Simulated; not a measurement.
EuBi: several calculations on one system

**1. Relaxation**

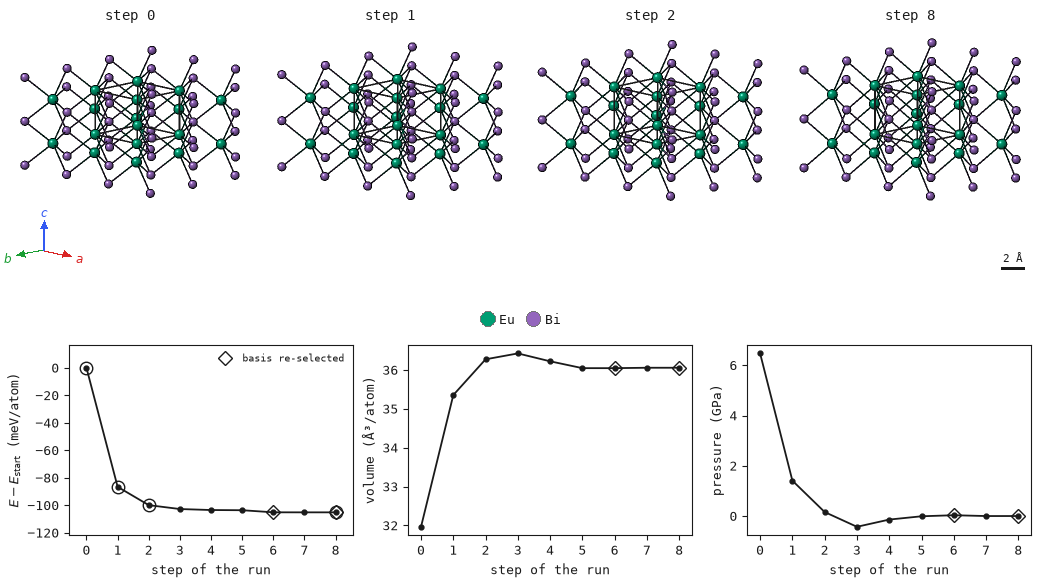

Frames of a relaxation of solid EuBi (built on the WC type), marked on the history of the run. Style: ball-and-stick. Shown: the cell of the calculation, repeated 2 × 2 × 1 with one cell outlined, from a free direction.

The calculation used DFT PBE, scalar-relativistic, plane waves, PAW.

The input:
```yaml
crystal:
  lattice:
    - [4.229142495, 0.0, 0.0]
    - [-2.1145712475, 3.6625448369, 0.0]
    - [0.0, 0.0, 4.1274335459]
  atoms:
    - { symbol: Eu, position: [0.0, 0.0, 0.0], spin: 6.0 }
    - { symbol: Bi, position: [0.6666666667, 0.3333333333, 0.5] }
basis:
  ecutwfc: 420
  ecutrho_ratio: 4
kpoints:
  mp_grid: { grid: [10, 10, 8] }
hamiltonian:
  xc: pbe
scf:
  occupations: { method: gaussian, width: 0.05 }
output:
  forces: true
  stress: true
  eigenvalues: true
  populations: true
magnetization:
  spin_polarized: true
relax:
  f_tol: 0.01
  max_steps: 60
  cell: { stress_tol: 0.04 }
```

Command:
```bash
dft run input.yaml --threads 2 --pin off --max-ram 2662MiB --backend cpu --events-out ev --progress --plain --runs-dir out
```

> Describe the path.

No atom moves by more than 0.005 Å relative to the cell. Cell: a = b 4.229 → 4.257 Å (+0.7 %), c 4.127 → 4.595 Å (+11.3 %). Volume +12.8 %. Among the contacts that change: Eu1–Bi2 3.197 → 3.364 Å. Bond angles that change, for instance: Bi2–Eu1–Bi2 80.4° → 86.1°, Eu1–Bi2–Eu1 80.4° → 86.1°, Eu1–Bi2–Eu1 82.8° → 78.5°. The space group stays P-6m2 (No. 187). After 6 accepted moves (8 points after the start) the energy has fallen by 105 meV per atom. All forces vanish by symmetry, so only the cell relaxes. Pressure: 6.47 GPa at the start and 0.00 GPa at the end. At 2 points the geometry stayed and the basis and grid were re-selected for the new cell (energy shift of 1.5 meV per atom at most each time). The run took 2.1 min on 2 threads of Arm Neoverse V2 (shared host), peak memory 0.57 GiB. Energy changes below include the shifts from bases selected anew. From step 0 to 1: volume +10.6 %, energy −86.5 meV per atom. From step 1 to 2: volume +2.6 %, energy −13.3 meV per atom. From step 2 to 8: volume −0.6 %, energy −5.2 meV per atom.

```json
{"step": "0", "E − E(0), meV/atom": "0.00", "pressure, GPa": "6.47", "volume, Å³/atom": "31.966", "note": ""}
{"step": "1", "E − E(0), meV/atom": "-86.54", "pressure, GPa": "1.41", "volume, Å³/atom": "35.355", "note": ""}
{"step": "2", "E − E(0), meV/atom": "-99.88", "pressure, GPa": "0.16", "volume, Å³/atom": "36.275", "note": ""}
{"step": "3", "E − E(0), meV/atom": "-102.71", "pressure, GPa": "-0.43", "volume, Å³/atom": "36.427", "note": ""}
{"step": "4", "E − E(0), meV/atom": "-103.43", "pressure, GPa": "-0.14", "volume, Å³/atom": "36.224", "note": ""}
{"step": "5", "E − E(0), meV/atom": "-103.57", "pressure, GPa": "-0.01", "volume, Å³/atom": "36.048", "note": ""}
{"step": "6", "E − E(0), meV/atom": "-105.09", "pressure, GPa": "0.04", "volume, Å³/atom": "36.048", "note": "same geometry, new basis"}
{"step": "7", "E − E(0), meV/atom": "-105.12", "pressure, GPa": "0.00", "volume, Å³/atom": "36.058", "note": ""}
{"step": "8", "E − E(0), meV/atom": "-105.12", "pressure, GPa": "0.00", "volume, Å³/atom": "36.058", "note": "same geometry, new basis"}
```

Limits of the set-up: 4f states are treated without a Hubbard U.

**2. Relaxation**

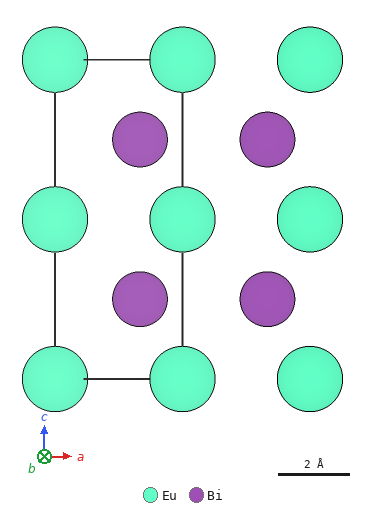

Solid EuBi (built on the WC type), before the relaxation. A spheres-only model of the cell of the calculation, repeated 2 × 1 × 1 with one cell outlined, seen along the b axis.

Case: volume × 0.960.

The calculation used an electronic-structure code, DFT PBE, scalar-relativistic, plane waves, PAW.

The input:
```yaml
crystal:
  lattice:
    - [4.1923506806, 0.0, 0.0]
    - [-2.0961753403, 3.630682191, 0.0]
    - [0.0, 0.0, 9.0967246733]
  atoms:
    - { symbol: Eu, position: [1.0, 0.0, 0.0], spin: 7.49 }
    - { symbol: Bi, position: [0.6666666667, 0.3333333333, 0.25] }
    - { symbol: Eu, position: [1.0, 0.0, 0.5], spin: -7.49 }
    - { symbol: Bi, position: [0.6666666667, 0.3333333333, 0.75] }
basis:
  ecutwfc: 420
  ecutrho_ratio: 4
kpoints:
  mp_grid: { grid: [10, 10, 4] }
hamiltonian:
  xc: pbe
scf:
  occupations: { method: gaussian, width: 0.05 }
output:
  forces: true
  stress: true
  eigenvalues: true
  populations: true
magnetization:
  spin_polarized: true
relax:
  f_tol: 0.01
  max_steps: 40
  cell: { stress_tol: 0.1, fix: [volume] }
```

Command:
```bash
dft run input.yaml --threads 2 --pin off --max-ram 2662MiB --backend cpu --events-out ev --progress --plain --runs-dir out
```

Q: What does the optimiser find from here?

A: The atoms keep their places relative to the cell (all moves are under 0.005 Å). The drawn cell changes at constant volume: a = b 4.192 → 4.182 Å (−0.3 %), c 9.097 → 9.143 Å (+0.5 %). The space group stays P-6m2 (No. 187). Over 1 accepted move (2 points after the start) the energy falls by 0.3 meV per atom. All forces vanish by symmetry, so only the cell relaxes. Pressure: 1.41 GPa at the start and 1.33 GPa at the end. At 1 point the geometry stayed and the basis and grid were re-selected for the new cell (energy shift of less than 0.05 meV per atom at most each time).

Final geometry:

```
CELL_PARAMETERS angstrom
4.18178 0.00000 0.00000
-2.09089 3.62153 0.00000
0.00000 0.00000 9.14275
ATOMIC_POSITIONS crystal
Eu 0.00000 0.00000 0.00000
Bi 0.66667 0.33333 0.25000
Eu 0.00000 0.00000 0.50000
Bi 0.66667 0.33333 0.75000
```

Limits of the set-up: 4f states are treated without a Hubbard U.

**3. A change**

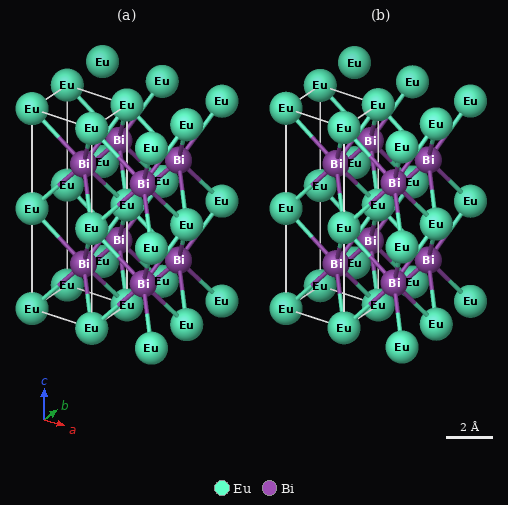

Left: crystalline EuBi (built on the WC type). Right: the same structure after one change, at the same scale. Style: ball-and-stick. Shown: the cell of the calculation, repeated 2 × 2 × 1 with one cell outlined, slightly off an axis.

Level of theory: DFT PBE, scalar-relativistic, plane waves, PAW. Settings: plane-wave cutoff 420 eV; k-point mesh 10 × 10 × 4; occupations gaussian; smearing width 0.05 eV; collinear spin.

### What was changed?

The volume is changed by −5.5 %. The cell's shape and the atoms are relaxed at that volume.

### And its effect?

It costs 10.6 meV per atom. The pressure goes from 0.0 to 1.7 GPa. The absolute magnetisation per cell goes from 14.21 to 14.26 μB (net moment 0.00 and 0.00 μB). The volume changes by −5.5 %, with a = b 4.257 → 4.135 Å (−2.9 %), c 9.190 → 9.206 Å (+0.2 %). No atom moves by more than 0.005 Å relative to the cell. Near-neighbour distances before and after: Bi–Eu 3.364 → 3.316 Å. The space group stays P-6m2 (No. 187).

Limits of the set-up: 4f states are treated without a Hubbard U.
